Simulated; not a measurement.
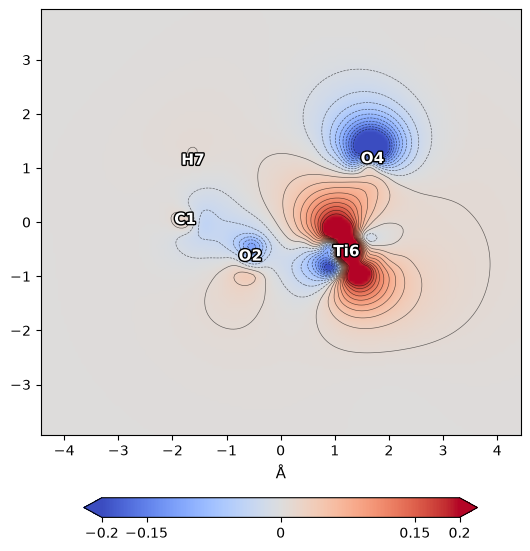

Figure. CH$_{6}$O$_{4}$Ti (SMILES C[O][Ti]([OH])([OH])[OH]). The LUMO on the plane of atoms O2, C1 and H7 (values in Å⁻³ᐟ²; the overall sign is arbitrary).

Geometry: PBE0-D4/def2-SVP.

Theory: isolated molecule in a Gaussian basis; Kohn-Sham density functional theory, functional PBE0.

```xyz
12

C     1.7780    0.9701   -0.8813
O     0.5176    0.6565   -0.4009
O    -2.0048    1.6280    0.7179
O    -1.5784    1.5812   -2.1644
O    -1.8833   -0.9371   -0.7140
Ti   -1.2364    0.7320   -0.6249
H     1.7200    1.5590   -1.8149
H     2.3562    0.0519   -1.0874
H     2.3416    1.5627   -0.1387
H    -1.6314    1.9567    1.5400
H    -1.8043    1.1983   -3.0167
H    -2.6727   -1.2860   -0.2903
```

Describe this orbital and give its energy.

Answer. It lies mainly on Ti6 (about 75 %). Its energy is −1.03 eV.

Timing: the run behind this (12 atoms in its input) took 11 s (wall time) on 2 threads of Arm Neoverse V1. The host was shared, and the program was a development build.
